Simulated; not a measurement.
System: LiCuB2O4 (built on the sites of a database entry of LiBO2), space group I-4.

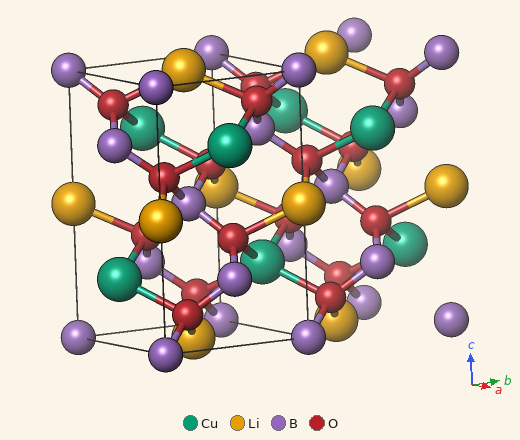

The structure (copper teal, lithium orange, boron purple, oxygen red). Bonds to atoms that aren't drawn are left out. 1×2×1 conventional cells are drawn. Some periodic images of atoms are drawn too.

```xyz
8
Lattice="-2.0904 2.0904 3.3713 2.0904 -2.0904 3.3713 2.0904 2.0904 -3.3713" Properties=species:S:1:pos:R:3 pbc="T T T"
Cu    2.0904    0.0000    1.6857
Li    0.0000    0.0000    3.3713
B     0.0000    2.0904    1.6857
B     0.0000    0.0000    0.0000
O     1.0313    1.4708    2.5405
O     1.4708   -1.0313    4.2021
O     0.6196    3.1217    0.8308
O     1.0591    0.6196   -0.8308
```

Level of theory: DFT LDA, scalar-relativistic, plane waves, PAW. Settings: cutoff 420 eV, 8×8×8 k-mesh, fixed occupations. The starting cell was built on a prototype and not taken from a measurement, so the phase need not exist.

Give the high-frequency dielectric tensor at this level of theory.

With one main axis (tetragonal system), two principal values must be equal and the third, along that axis, is free. The principal values of the high-frequency dielectric tensor are 3.70, 3.70 and 3.75.

High-frequency dielectric tensor:

```
3.70 0.00 0.00
0.00 3.70 0.00
0.00 0.00 3.75
```

Measured cost: 51 s on 8 threads of AMD EPYC 9R45 (Zen 5), shared host (DFPT phonons, LDA, LiCuB2O4, 8 atoms, k-mesh 8×8×8, cutoff 420 eV).

[Logs are printed without paths, hosts, clocks, repeated set-up lines and the standing remarks that a program may print on its own settings, such as how far it seeks lower states.]

[Hosts, paths, dates, database ids (printed as entryN), source tags and the programs' standing remarks are cut or masked in the printed files.]
